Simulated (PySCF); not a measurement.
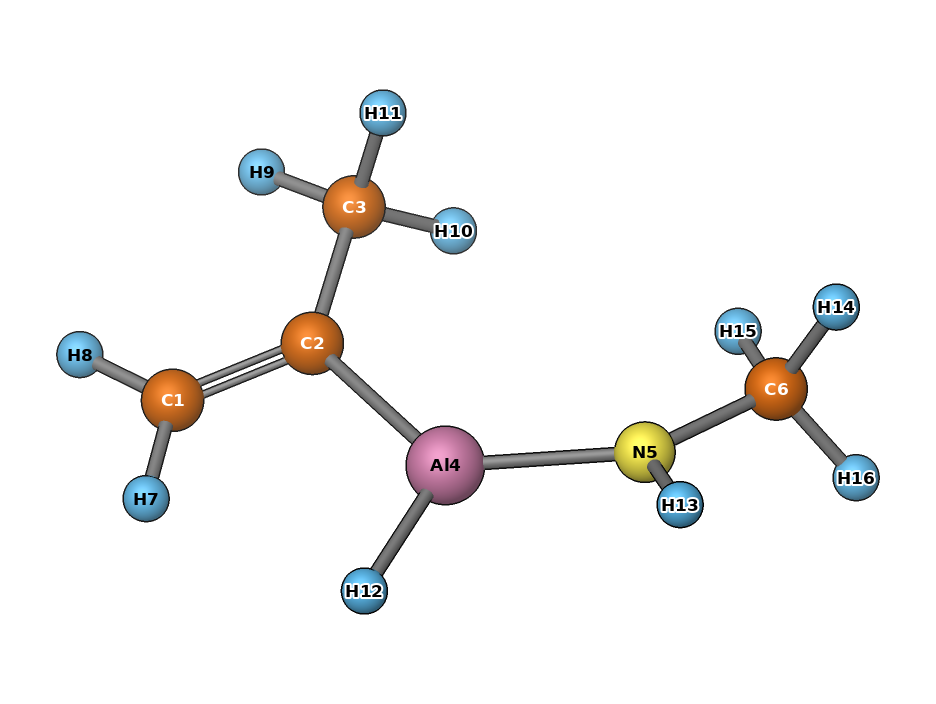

The computed structure is the end point of a GFN2-xTB optimisation. No frequency run is at hand to confirm it as a minimum. Method: B3LYP/pcJ-1 indirect spin-spin coupling, non-relativistic, gas phase (PySCF 2.14.0). Isotopes: 27Al, 13C, 1H, 15N.

Give the spin–spin coupling constants of these pairs, with the number of bonds between them: Al4/N5, N5/C6, N5/H13, C2/N5, N5/H15, N5/H16, N5/H12, C1/N5.

```tsv
pair	bonds apart	J (Hz)
Al4, N5	1	−40.3
N5, C6	1	−8.0
N5, H13	1	−70.1
C2, N5	2	−4.2
N5, H15	2	−1.6
N5, H16	2	0.5
N5, H12	2	−14.5
C1, N5	3	−1.9
```

The geometry is semi-empirical. Around Al such bond lengths and angles can be off by a tenth of an ångström or more and by several degrees, and values that hang on the shape move with them.

Timing: the B3LYP/pcJ-1 indirect spin-spin coupling run behind this (16 atoms in its input) needed 1.8 min (wall time) on one thread of Arm Neoverse N1, with a peak memory of 1.1 GiB. The host was shared, so the time is rough.
